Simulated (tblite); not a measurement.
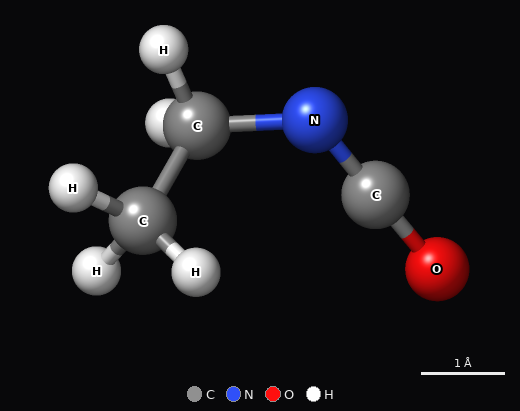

Starting structure of C$_{3}$H$_{5}$NO. The picture is a ball-and-stick view, seen at a tilt.

Computed with GFN2-xTB geometry optimisation, gas phase in tblite.

```xyz
10

C    -1.0083   -0.4856    0.0791
C    -0.1697    0.7426   -0.0759
N     1.1411    0.6638    0.5305
C     1.9868   -0.1725    0.1094
O     2.8413   -1.0053   -0.2930
H    -2.0144   -0.1815    0.5171
H    -1.3101   -0.8675   -0.9389
H    -0.5855   -1.2839    0.6980
H    -0.1611    1.0340   -1.1343
H    -0.7112    1.5607    0.4854
```

### What does the optimiser find from here?

After 66 geometry steps the energy has fallen by 115.4 kJ/mol. The largest move after the best rigid fit is that of N3, 0.77 Å. Largest moves by element: N 0.77 Å, H 0.56 Å, O 0.40 Å, C 0.18 Å. Near-neighbour distances that change, for instance: C4–O5 1.259 → 1.160 Å, N3–C4 1.262 → 1.186 Å, C1–H6 1.139 → 1.087 Å, C1–H7 1.128 → 1.088 Å. Among the angles between lasting bonds that change: C2–N3–C4 120.2° → 145.6°, N3–C4–O5 179.1° → 169.5°, N3–C2–H9 114.3° → 106.7°. Among other motions, groups turn about C2–N3 by about 85°, C1–C2 by about 50°.

Final geometry:

```xyz
10

C    -1.0922   -0.4756    0.0495
C    -0.2347    0.7813   -0.0528
N     1.1443    0.4924   -0.2206
C     2.0105   -0.2939   -0.0235
O     2.9808   -0.9234    0.0678
H    -2.1345   -0.1983    0.1851
H    -1.0019   -1.0714   -0.8558
H    -0.7759   -1.0818    0.8956
H    -0.5382    1.3808   -0.9162
H    -0.3492    1.3946    0.8483
```

The end point in the same view:

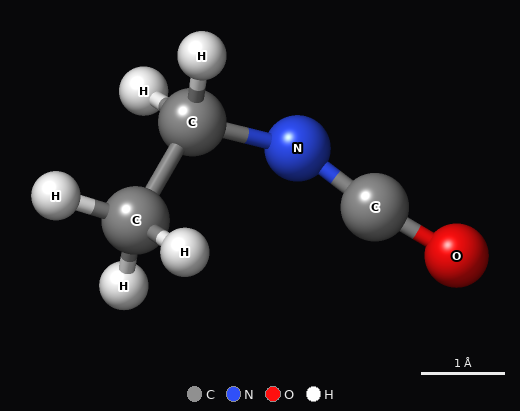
